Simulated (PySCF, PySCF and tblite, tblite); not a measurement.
# C5H8F2O: a path driven as ring inversion, and NMR exchange

Aim: the barrier and rate of ring inversion in C5H8F2O (`FC1(F)CCCOC1`), and what it does to NMR lines.

Programs: PySCF 2.14.0 with density-fitted response routines of our own, and tblite 0.8.0. All values are computed, except where a source is named. Atoms count from 0 throughout.

### 1 The molecule as given

16 atoms, charge 0, multiplicity 1; geometry from: force field or distance geometry start.

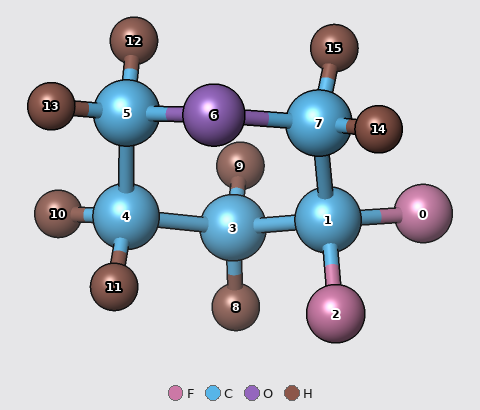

The starting geometry (fluorine pink, carbon blue, oxygen purple, hydrogen brown), atoms numbered.

### 2 GFN2-xTB relaxation, start minimum

Job settings and geometry (Å):

```
{"job": {"xc": "GFN2-xTB", "basis": "xTB", "kind": "relax"}, "charge": 0, "multiplicity": 1}
F      1.848400    -1.784700    -0.075500
C      0.918700    -0.893100     0.385600
F      0.785700    -1.168500     1.723000
C     -0.403700    -1.118600    -0.315800
C     -1.383600    -0.002900     0.013200
C     -0.751300     1.352400    -0.285500
O      0.441100     1.530800     0.485500
C      1.440400     0.534900     0.215900
H     -0.824500    -2.090000     0.003100
H     -0.242900    -1.185700    -1.385600
H     -2.301200    -0.125200    -0.583600
H     -1.659800    -0.058000     1.068300
H     -0.512100     1.465100    -1.336900
H     -1.435800     2.154800    -0.015700
H      2.272100     0.719000     0.890500
H      1.800800     0.678800    -0.797800
```

Launch:

```
$ OMP_NUM_THREADS=1 python ens_run.py task.json out
```

This one command runs the whole study; its stages follow in the order run.

Standard output:

```text
step      E/eV     max force
  0    -770.92411    1.085
  1    -770.96298    0.325
  2    -770.97460    0.310
  3    -770.98523    0.271
  4    -770.99153    0.203
  5    -770.99451    0.126
  6    -770.99654    0.117
  7    -770.99775    0.086
  8    -770.99824    0.044
  9    -770.99844    0.035
 10    -770.99862    0.038
 11    -770.99884    0.050
 12    -770.99903    0.046
 13    -770.99918    0.027
 14    -770.99927    0.027
 15    -770.99936    0.025
 16    -770.99943    0.026
 17    -770.99950    0.019
 18    -770.99956    0.018
 19    -770.99961    0.018
 20    -770.99966    0.015
 21    -770.99969    0.014
 22    -770.99972    0.014
 23    -770.99974    0.013
 24    -770.99977    0.010
 25    -770.99979    0.010
 26    -770.99981    0.009
 27    -770.99982    0.009
 28    -770.99983    0.008
 29    -770.99984    0.009
 30    -770.99985    0.010
 31    -770.99987    0.010
 32    -770.99988    0.010
 33    -770.99990    0.010
 34    -770.99991    0.010
 35    -770.99992    0.010
 36    -770.99994    0.009
 37    -770.99995    0.006
 38    -770.99995    0.005
 39    -770.99995    0.004
 40    -770.99996    0.004
 41    -770.99996    0.004
 42    -770.99996    0.004
 43    -770.99996    0.004
 44    -770.99997    0.004
 45    -770.99997    0.003
 46    -770.99997    0.002
 47    -770.99997    0.003
```

Run time: 0.23 s. Hardware: 1 thread of Intel Xeon Platinum 8488C, shared host.

The energy fell by 0.076 eV, and the atoms moved 0.04 Å (root mean square).

### 3 Relaxed scan, ring torsion 3 driven

Job settings and geometry (Å):

```
{"job": {"xc": "GFN2-xTB", "basis": "xTB", "coordinate": [["t", [4, 5, 6, 7], 1.0]], "kind": "drive"}, "charge": 0, "multiplicity": 1}
F      1.856933    -1.751999    -0.051362
C      0.900390    -0.881483     0.397416
F      0.770040    -1.165398     1.723977
C     -0.416365    -1.130307    -0.326675
C     -1.393085    -0.006652     0.016013
C     -0.735944     1.341697    -0.275475
O      0.438408     1.514076     0.490526
C      1.413871     0.551904     0.206951
H     -0.808066    -2.103746    -0.027220
H     -0.209005    -1.151455    -1.398482
H     -2.308728    -0.111889    -0.565097
H     -1.641737    -0.055199     1.077542
H     -0.499013     1.422099    -1.347904
H     -1.389960     2.166949     0.009541
H      2.244706     0.735380     0.891333
H      1.769957     0.634969    -0.832495
```

Standard output:

```text
point  coordinate     E/eV
  0     48.800     -770.95516
  1     35.300     -770.85418
  2     21.500     -770.74756
  3      6.700     -770.80706
  4     -7.100     -770.82821
  5    -20.900     -770.86316
  6    -34.500     -770.89313
  7    -48.000     -770.90478
  8    -61.600     -770.89419
```

Wall time 1.9 s (1 thread of Intel Xeon Platinum 8488C, shared host).

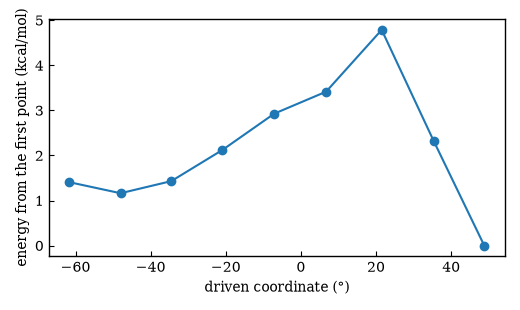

Energy along the scan.

### 4 Relaxed scan, ring torsion 1 driven

Job settings and geometry (Å):

```
{"job": {"xc": "GFN2-xTB", "basis": "xTB", "coordinate": [["t", [1, 3, 4, 5], 1.0]], "kind": "drive"}, "charge": 0, "multiplicity": 1}
F      1.877188    -1.752484    -0.243779
C      0.941960    -0.923941     0.304732
F      0.899141    -1.291902     1.622774
C     -0.416899    -1.139969    -0.345894
C     -1.336948    -0.002360     0.090352
C     -0.750918     1.339157    -0.389839
O      0.612528     1.234460    -0.754834
C      1.380576     0.547813     0.191507
H     -0.809617    -2.111015    -0.044357
H     -0.275166    -1.128577    -1.427494
H     -2.333870    -0.146374    -0.323115
H     -1.417060    -0.015375     1.178925
H     -1.249288     1.686119    -1.296601
H     -0.867018     2.105217     0.390692
H      1.302334     1.010945     1.186186
H      2.416391     0.597733    -0.149439
```

Standard output:

```text
point  coordinate     E/eV
  0     47.000     -770.89192
  1     32.800     -770.87620
  2     18.600     -770.84377
  3      4.200     -770.81342
  4    -10.100     -770.78710
  5    -24.900     -770.80499
  6    -38.900     -770.81426
  7    -53.500     -770.89460
```

Run time: 1.9 s. Hardware: 1 thread of Intel Xeon Platinum 8488C, shared host.

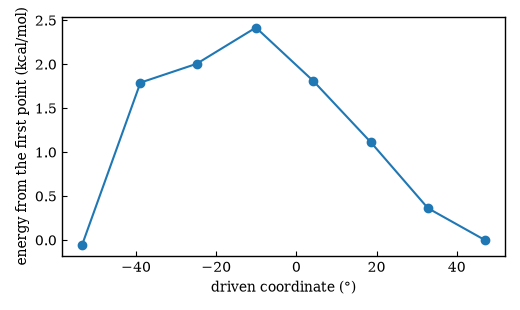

Energy along the scan.

### 5 Relaxed scan, ring torsion 4 driven

Job settings and geometry (Å):

```
{"job": {"xc": "GFN2-xTB", "basis": "xTB", "coordinate": [["t", [5, 6, 7, 1], 1.0]], "kind": "drive"}, "charge": 0, "multiplicity": 1}
F      1.472392    -1.306949    -1.110765
C      1.060480    -0.833234     0.105983
F      1.834821    -1.505361     1.006427
C     -0.412917    -1.148173     0.321391
C     -1.233512    -0.158959    -0.502661
C     -0.943847     1.273629    -0.015541
O      0.234423     1.352083     0.764677
C      1.318406     0.682901     0.186603
H     -0.626455    -1.035448     1.385231
H     -0.608681    -2.177856     0.022135
H     -0.958690    -0.267038    -1.553564
H     -2.295188    -0.380720    -0.407021
H     -0.865519     1.957765    -0.873091
H     -1.733174     1.632933     0.646988
H      2.182570     0.874961     0.825352
H      1.526252     1.054615    -0.827590
```

Standard output:

```text
point  coordinate     E/eV
  0    -52.100     -770.86761
  1    -38.700     -770.78977
  2    -25.000     -770.72274
  3    -11.000     -770.69511
  4      2.900     -770.73296
  5     16.600     -770.79519
  6     30.200     -770.88094
  7     43.500     -770.96218
  8     56.300     -770.99941
```

Wall time 1.4 s (1 thread of Intel Xeon Platinum 8488C, shared host).

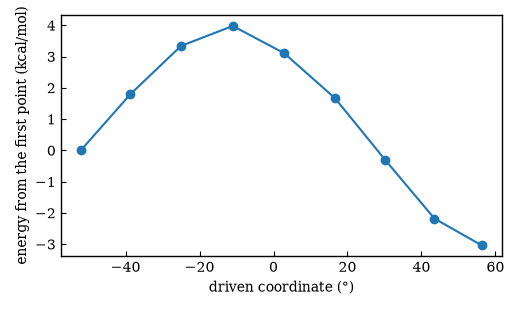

Energy along the scan.

### 6 Nudged elastic band, leg 1

Job settings and geometry (Å):

```
{"job": {"xc": "GFN2-xTB", "basis": "xTB", "kind": "neb"}, "charge": 0, "multiplicity": 1}
F      1.856933    -1.751999    -0.051362
C      0.900390    -0.881483     0.397416
F      0.770040    -1.165398     1.723977
C     -0.416365    -1.130307    -0.326675
C     -1.393085    -0.006652     0.016013
C     -0.735944     1.341697    -0.275475
O      0.438408     1.514076     0.490526
C      1.413871     0.551904     0.206951
H     -0.808066    -2.103746    -0.027220
H     -0.209005    -1.151455    -1.398482
H     -2.308728    -0.111889    -0.565097
H     -1.641737    -0.055199     1.077542
H     -0.499013     1.422099    -1.347904
H     -1.389960     2.166949     0.009541
H      2.244706     0.735380     0.891333
H      1.769957     0.634969    -0.832495
```

Standard output:

```text
image   E - E0 / eV
  0       0.0000
  1       0.1274
  2       0.2975
  3       0.1122
  4       0.1631
  5       0.1146
  6       0.0941
```

Run time: 2.1 s. Hardware: 1 thread of Intel Xeon Platinum 8488C, shared host; peak memory 0.2 GiB.

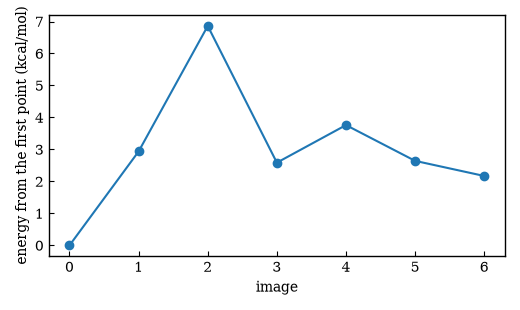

Energy along the band.

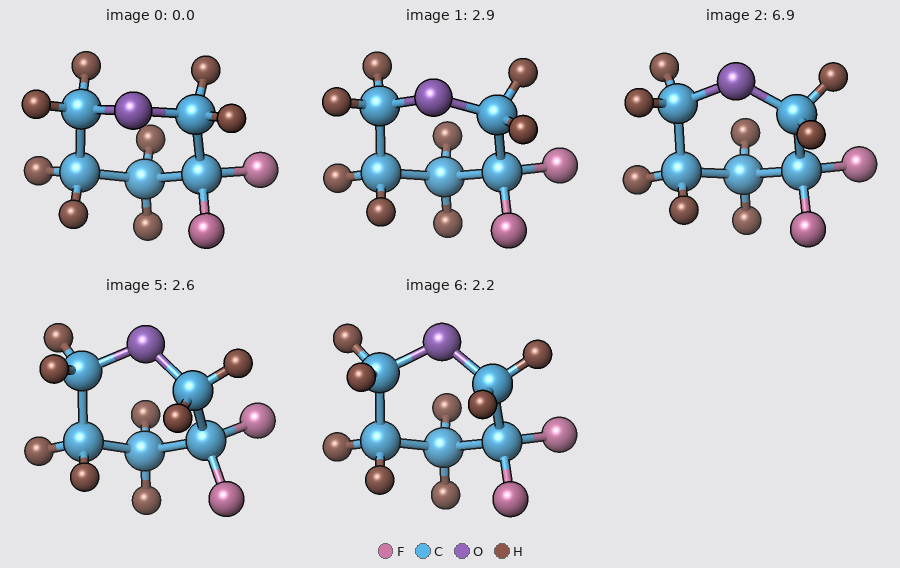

Images along the band, with energies in kcal/mol.

### 7 Saddle search, leg 1

Job settings and geometry (Å):

```
{"job": {"xc": "GFN2-xTB", "basis": "xTB", "kind": "saddle"}, "charge": 0, "multiplicity": 1}
F      1.850887    -1.757896    -0.163369
C      0.905086    -0.903027     0.330579
F      0.775755    -1.279929     1.641892
C     -0.421874    -1.105731    -0.375022
C     -1.343957     0.007031     0.106625
C     -0.801132     1.333656    -0.406444
O      0.583685     1.556423    -0.184131
C      1.442371     0.532266     0.263955
H     -0.805861    -2.096015    -0.126741
H     -0.259052    -1.043547    -1.452012
H     -2.355491    -0.133384    -0.273269
H     -1.380184    -0.001350     1.197662
H     -0.976038     1.396139    -1.490595
H     -1.320204     2.172023     0.071623
H      1.797819     0.797881     1.270017
H      2.308189     0.525461    -0.410770
```

Standard output:

```text
step      E/eV     max force
  0    -770.70247   0.0277
  1    -770.70689   0.0651
  2    -770.70415   0.0222
  3    -770.70691   0.0368
  4    -770.70919   0.0452
  5    -770.71113   0.0503
  6    -770.71293   0.0271
  7    -770.71481   0.0839
  8    -770.71384   0.0112
  9    -770.71501   0.0283
 10    -770.71432   0.0083
 11    -770.71499   0.0090
 12    -770.71565   0.0126
 13    -770.71632   0.0130
 14    -770.71701   0.0140
 15    -770.71772   0.0140
 16    -770.71845   0.0095
 17    -770.71952   0.0208
 18    -770.72067   0.0229
 19    -770.72190   0.0239
 20    -770.72322   0.0239
 21    -770.72464   0.0158
 22    -770.72671   0.0380
 23    -770.72547   0.0112
 24    -770.72667   0.0168
 25    -770.72792   0.0178
 26    -770.72923   0.0135
 27    -770.73111   0.0260
 28    -770.73307   0.0281
 29    -770.73508   0.0271
 30    -770.73790   0.0396
 31    -770.74081   0.0251
 32    -770.74445   0.0688
 33    -770.74240   0.0130
 34    -770.74453   0.0244
 35    -770.74658   0.0255
 36    -770.74855   0.0136
 37    -770.75099   0.0382
 38    -770.74960   0.0094
 39    -770.75098   0.0136
 40    -770.75228   0.0151
 41    -770.75351   0.0099
 42    -770.75507   0.0231
 43    -770.75651   0.0320
 44    -770.75780   0.0431
 45    -770.75899   0.0554
 46    -770.76023   0.0132
 47    -770.76146   0.0469
 48    -770.76082   0.0068
 49    -770.76155   0.0164
 50    -770.76218   0.0218
 51    -770.76273   0.0099
 52    -770.76321   0.0309
 53    -770.76298   0.0042
lowest wavenumbers (cm-1): -87.4 55.7 305.0 327.9 354.7 400.7
```

Wall time 8.7 s (1 thread of Intel Xeon Platinum 8488C, shared host); peak memory 0.2 GiB.

Point group C1; 1 imaginary mode, 87i cm⁻¹, carried by F0, C3, F2, C7. It was not shown to link both ends.

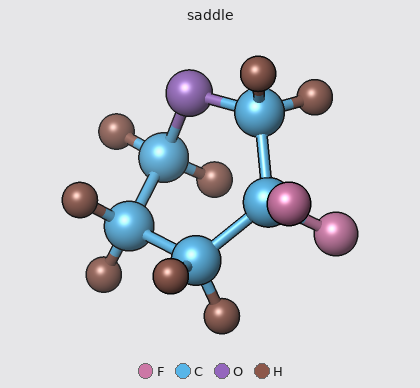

The saddle point.

### 8 Saddle search, leg 1

Job settings and geometry (Å):

```
{"job": {"xc": "GFN2-xTB", "basis": "xTB", "kind": "saddle"}, "charge": 0, "multiplicity": 1}
F      1.838089    -1.803830     0.118917
C      0.882596    -0.872658     0.421855
F      0.637445    -1.056842     1.752420
C     -0.380780    -1.119185    -0.380945
C     -1.367016    -0.029104     0.014524
C     -0.799485     1.362510    -0.266704
O      0.568623     1.582310     0.048550
C      1.471615     0.511243     0.163390
H     -0.772318    -2.108964    -0.142569
H     -0.132671    -1.075419    -1.442633
H     -2.301731    -0.139414    -0.535119
H     -1.581934    -0.132784     1.081702
H     -0.927522     1.577447    -1.341866
H     -1.350909     2.119041     0.297125
H      2.157893     0.765172     0.978263
H      2.058106     0.420478    -0.766910
```

Standard output:

```text
step      E/eV     max force
  0    -770.74756   0.6369
  1    -770.72600   0.3378
  2    -770.68986   0.3545
  3    -770.67098   0.5027
  4    -770.67844   0.5226
  5    -770.70378   0.3336
  6    -770.70194   0.1617
  7    -770.70517   0.2239
  8    -770.71091   0.1644
  9    -770.71080   0.2032
 10    -770.71183   0.1815
 11    -770.71538   0.0885
 12    -770.71734   0.1620
 13    -770.71676   0.0158
 14    -770.71831   0.0479
 15    -770.71740   0.0104
 16    -770.71833   0.0117
 17    -770.71929   0.0198
 18    -770.72032   0.0196
 19    -770.72142   0.0208
 20    -770.72259   0.0208
 21    -770.72384   0.0139
 22    -770.72567   0.0324
 23    -770.72765   0.0359
 24    -770.72977   0.0358
 25    -770.73284   0.0556
 26    -770.73622   0.0339
 27    -770.74043   0.1008
 28    -770.73813   0.0158
 29    -770.74070   0.0346
 30    -770.74323   0.0333
 31    -770.74661   0.0329
 32    -770.75021   0.1051
 33    -770.74844   0.0125
 34    -770.75070   0.0316
 35    -770.74939   0.0105
 36    -770.75066   0.0105
 37    -770.75232   0.0187
 38    -770.75386   0.0260
 39    -770.75526   0.0324
 40    -770.75656   0.0371
 41    -770.75784   0.0120
 42    -770.75930   0.0371
 43    -770.75848   0.0068
 44    -770.75933   0.0127
 45    -770.76011   0.0178
 46    -770.76086   0.0086
 47    -770.76174   0.0266
 48    -770.76124   0.0051
 49    -770.76174   0.0083
 50    -770.76219   0.0107
 51    -770.76259   0.0052
 52    -770.76303   0.0153
 53    -770.76333   0.0187
 54    -770.76348   0.0179
 55    -770.76350   0.0022
lowest wavenumbers (cm-1): -92.8 62.4 307.5 330.3 353.7 400.1
```

It took 8.2 s on 1 thread of Intel Xeon Platinum 8488C, shared host; peak memory 0.2 GiB.

Point group C1; 1 imaginary mode, 93i cm⁻¹, carried by F0, C3, F2, H9. It was not shown to link both ends.

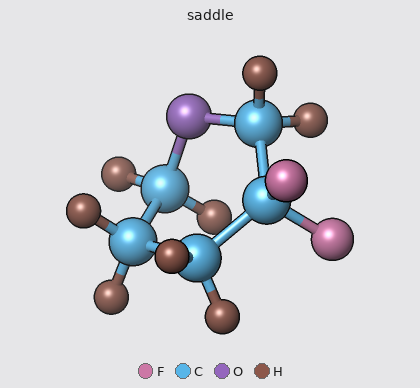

The saddle point.

### 9 Nudged elastic band, leg 2

Job settings and geometry (Å):

```
{"job": {"xc": "GFN2-xTB", "basis": "xTB", "kind": "neb"}, "charge": 0, "multiplicity": 1}
F      1.877028    -1.754270    -0.235880
C      0.940515    -0.923077     0.306575
F      0.892861    -1.286319     1.625780
C     -0.416419    -1.139973    -0.347874
C     -1.338313    -0.002827     0.086063
C     -0.750324     1.339697    -0.389417
O      0.612091     1.233514    -0.757269
C      1.381012     0.547937     0.189143
H     -0.809443    -2.111311    -0.047561
H     -0.271428    -1.128695    -1.429084
H     -2.333414    -0.146616    -0.331803
H     -1.423010    -0.017471     1.174268
H     -1.249504     1.692157    -1.293580
H     -0.862794     2.102240     0.395074
H      1.305263     1.014062     1.182675
H      2.416306     0.595596    -0.153782
```

Standard output:

```text
image   E - E0 / eV
  0       0.0000
  1       0.0178
  2       0.0863
  3       0.1021
  4       0.1007
  5       0.0208
  6      -0.0000
```

It took 3.4 s on 1 thread of Intel Xeon Platinum 8488C, shared host; peak memory 0.2 GiB.

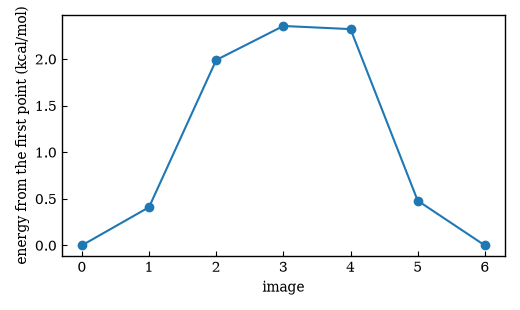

Energy along the band.

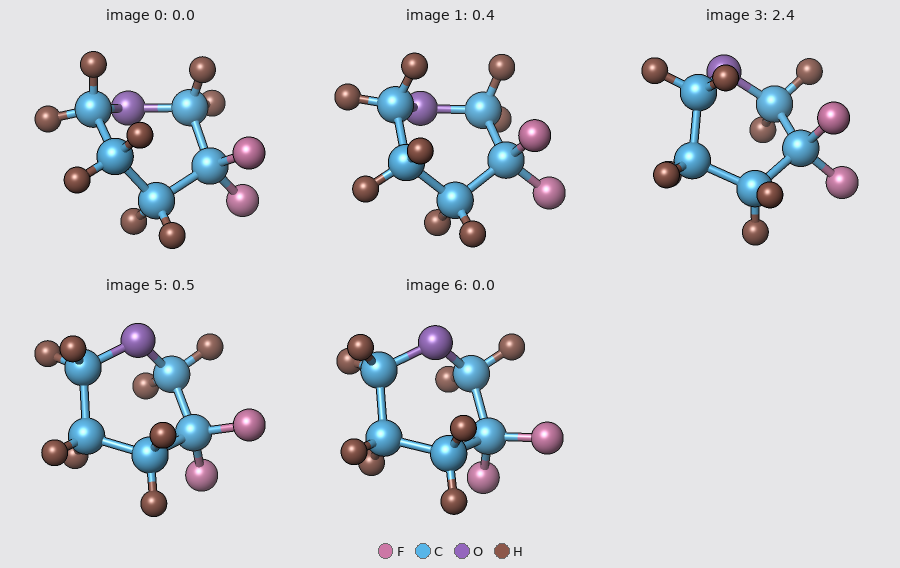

Images along the band, with energies in kcal/mol.

### 10 Saddle search, leg 2

Job settings and geometry (Å):

```
{"job": {"xc": "GFN2-xTB", "basis": "xTB", "kind": "saddle"}, "charge": 0, "multiplicity": 1}
F      1.889415    -1.669607     0.100069
C      0.951375    -0.723852     0.413908
F      1.006088    -0.642779     1.778504
C     -0.434402    -1.198961    -0.023810
C     -1.284913    -0.027785    -0.524643
C     -0.859648     1.243086     0.203591
O      0.447127     1.635833    -0.166843
C      1.403962     0.601155    -0.200546
H     -0.903734    -1.675396     0.838961
H     -0.306712    -1.953610    -0.800626
H     -1.139344     0.120286    -1.595973
H     -2.340925    -0.226333    -0.346259
H     -1.492480     2.089712    -0.068840
H     -0.918338     1.090329     1.291139
H      2.292513     0.945237     0.342590
H      1.690017     0.392684    -1.241219
```

Standard output:

```text
step      E/eV     max force
  0    -770.80372   0.0280
  1    -770.80221   0.0898
  2    -770.80346   0.0260
  3    -770.80256   0.0454
  4    -770.79933   0.0595
  5    -770.79609   0.1059
  6    -770.79404   0.0234
  7    -770.79146   0.1222
  8    -770.79306   0.0151
  9    -770.79204   0.0361
 10    -770.79261   0.0064
 11    -770.79212   0.0084
 12    -770.79180   0.0123
 13    -770.79168   0.0119
 14    -770.79168   0.0010
lowest wavenumbers (cm-1): -87.9 104.0 277.7 286.2 329.4 403.9
```

Wall time 2.9 s (1 thread of Intel Xeon Platinum 8488C, shared host); peak memory 0.2 GiB.

Point group C1; 1 imaginary mode, 88i cm⁻¹, carried by O6, C4. It was not shown to link both ends.

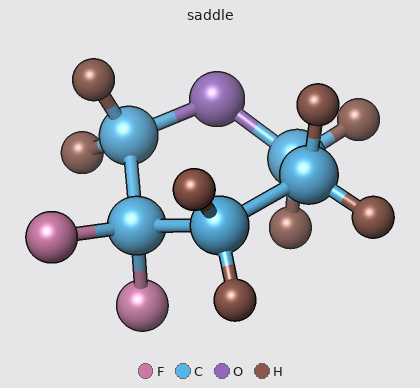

The saddle point.

### 11 Saddle search, leg 2

Job settings and geometry (Å):

```
{"job": {"xc": "GFN2-xTB", "basis": "xTB", "kind": "saddle"}, "charge": 0, "multiplicity": 1}
F      1.869893    -1.694759     0.091006
C      0.936745    -0.737492     0.376787
F      0.930904    -0.689164     1.749371
C     -0.433681    -1.208149    -0.106930
C     -1.393975    -0.045039    -0.401966
C     -0.800834     1.266090     0.106956
O      0.430223     1.504743    -0.544332
C      1.442439     0.608559    -0.159751
H     -0.832452    -1.860749     0.671635
H     -0.271225    -1.810826    -1.001421
H     -1.547199     0.049879    -1.476924
H     -2.361601    -0.220638     0.065800
H     -1.436910     2.112309    -0.154781
H     -0.665894     1.240626     1.195653
H      2.066178     1.059344     0.627983
H      2.067390     0.425264    -1.039084
```

Standard output:

```text
step      E/eV     max force
  0    -770.78710   0.1040
  1    -770.78841   0.1191
  2    -770.78682   0.2528
  3    -770.78955   0.0552
  4    -770.79037   0.0800
  5    -770.79125   0.0938
  6    -770.79170   0.0234
  7    -770.79168   0.0055
  8    -770.79168   0.0000
lowest wavenumbers (cm-1): -88.2 103.7 277.7 286.2 329.5 403.9
```

Run time: 2.5 s. Hardware: 1 thread of Intel Xeon Platinum 8488C, shared host; peak memory 0.2 GiB.

Point group C1; 1 imaginary mode, 88i cm⁻¹, carried by O6, C4. It was not shown to link both ends.

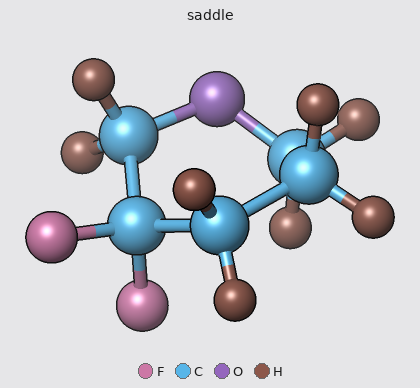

The saddle point.

[end of part 1 of 3]
